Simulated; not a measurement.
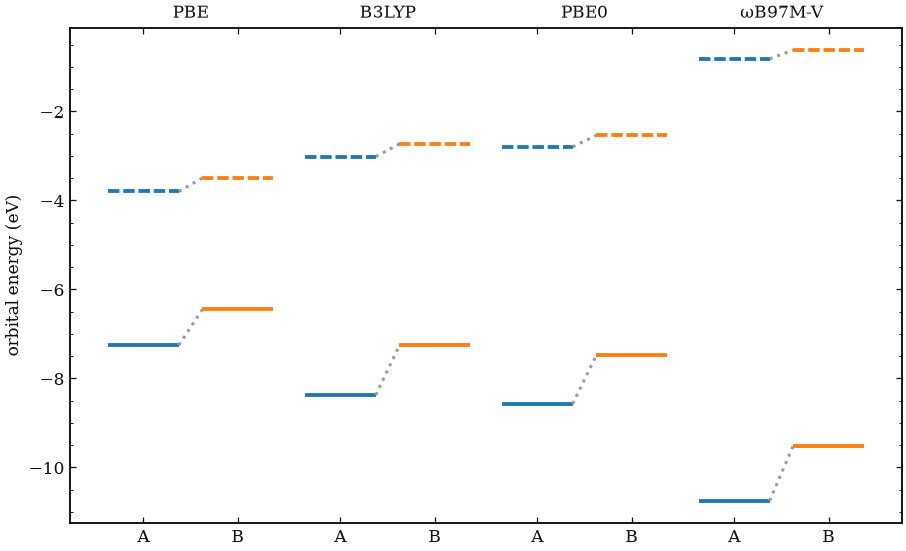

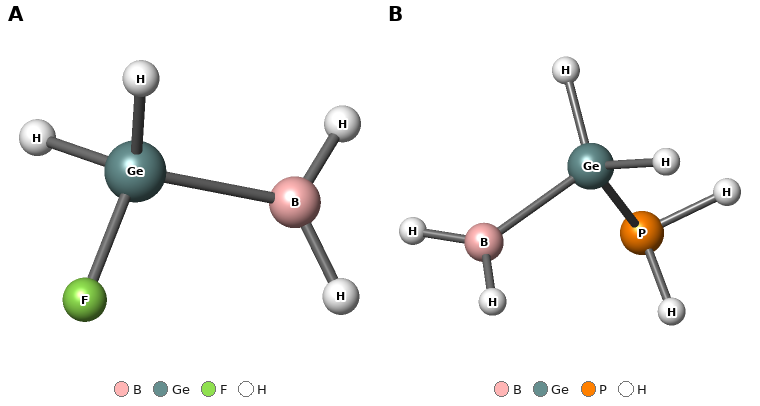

One change: A, BGeH₄F (SMILES [BH2][GeH2][F]), becomes B, BGePH₆ (SMILES [BH2][GeH2][PH2]). F on Ge is replaced by PH₂. HOMO (solid) and LUMO (dashed) computed in def2-TZVPP at PBE0-D4/def2-TZVP geometries, both minima by their frequencies, gas phase.

Q: What does the change do to HOMO and LUMO?

A: PBE: the HOMO rises by 0.80 eV, the LUMO rises by 0.30 eV, and the separation goes from 3.45 to 2.95 eV. B3LYP: the HOMO rises by 1.11 eV, the LUMO rises by 0.28 eV, and the separation goes from 5.36 to 4.53 eV. PBE0: the HOMO rises by 1.10 eV, the LUMO rises by 0.26 eV, and the separation goes from 5.78 to 4.94 eV. ωB97M-V: the HOMO rises by 1.24 eV, the LUMO rises by 0.20 eV, and the separation goes from 9.93 to 8.89 eV.

Q: Do the functionals agree on the effect?

A: They agree on the direction for both levels; the HOMO shift lies between 0.80 and 1.24 eV and the LUMO shift between 0.20 and 0.30 eV, while the separations themselves differ by up to 6.5 eV between functionals.
